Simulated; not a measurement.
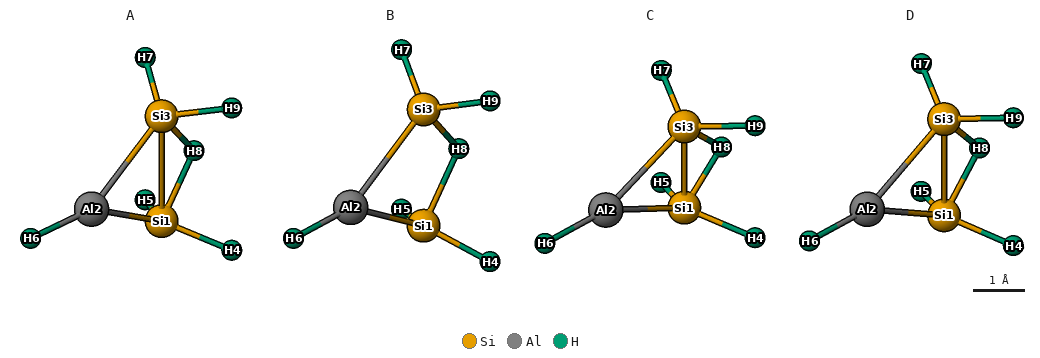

4 geometries from one relaxation of AlSi2H6 (charge +1), in shuffled order. A ball-and-stick model, seen from a free direction.

It is one of the separated reactants of a reaction.

Level of theory: RKS PBE-D4/def2-SVP. Settings: force threshold 0.03 eV/Å; at most 250 steps.

Put them in the order of the run, from the start to the converged end.

C, D, A, B. They are steps 0, 1, 2, 6, at +4.169 eV, +1.008 eV, +0.441 eV relative to the last. The largest moves after the best rigid fit, 0.59 Å, are those of H4 and H9. Largest moves by element: H 0.59 Å, Si 0.42 Å, Al 0.13 Å. Some distances before and after: Si1–Si3 1.951 → 2.798 Å, Si1–H8 1.410 → 1.699 Å, Al2–H6 1.683 → 1.573 Å, Al2–Si3 2.377 → 2.450 Å. Bonds break, among them: Si1–Si3 (1.95 → 2.80 Å). Bond angles that change, for instance: Si1–H8–Si3 87.6° → 110.9°, Al2–Si1–H8 112.0° → 89.7°, Si1–Al2–Si3 48.5° → 69.6°. Over 5 accepted moves (6 points after the start) the energy falls by 4.169 eV. The largest force component goes from 8.5 to 0.017 eV/Å. The line search rejected the trial step at point 4 of the run.

Time and hardware: a run of the calculation behind this (9 atoms in its input) took 18 s on 2 threads of Intel Xeon Platinum 8259CL. The command was `dft run in.yaml --threads 2 --pin off --events-out ev --progress --plain --max-ram 4352MiB`. The host was shared, so the time is rough. The program was a development build.
